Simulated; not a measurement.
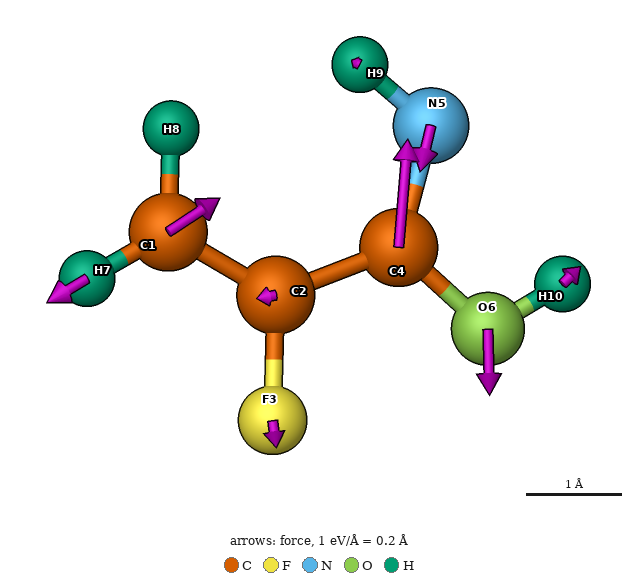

Starting geometry of C3H4FNO (coarse preliminary run) with the computed forces as purple arrows. A ball-and-stick model, seen at a tilt.

The start comes from a force field.

All numbers below come from RKS PBE-D4/def2-SVP. (force threshold 0.03 eV/Å; at most 200 steps)

Is this structure relaxed? If not, where do the atoms go?

It isn't relaxed: the largest force vector, on C4, is 5.83 eV/Å. The final displacements follow the starting forces only in part (cosine between the two patterns 0.65). The energy falls by 0.416 eV in 5 geometry steps. Largest force component: 5.8 eV/Å at the start, 0.016 eV/Å at the end. The largest move after the best rigid fit is that of C4, 0.066 Å. Largest moves by element: C 0.066 Å, H 0.062 Å, F 0.050 Å, O 0.049 Å, N 0.039 Å. Some distances before and after: C1–H7 1.033 → 1.098 Å, C4–N5 1.345 → 1.282 Å, C4–O6 1.291 → 1.351 Å, C2–C4 1.456 → 1.498 Å. Bond angles that change, for instance: C2–C4–O6 118.1° → 111.5°, N5–C4–O6 114.9° → 120.3°, C1–C2–C4 130.2° → 125.8°.

The run behind this (10 atoms in its input) took 6.5 s of wall time on 4 threads of Arm Neoverse V2. Command: `dft run in.yaml --threads 4 --pin off --events-out ev --progress --plain --max-ram 10444MiB`. The host was shared with other jobs. The program was a development build.
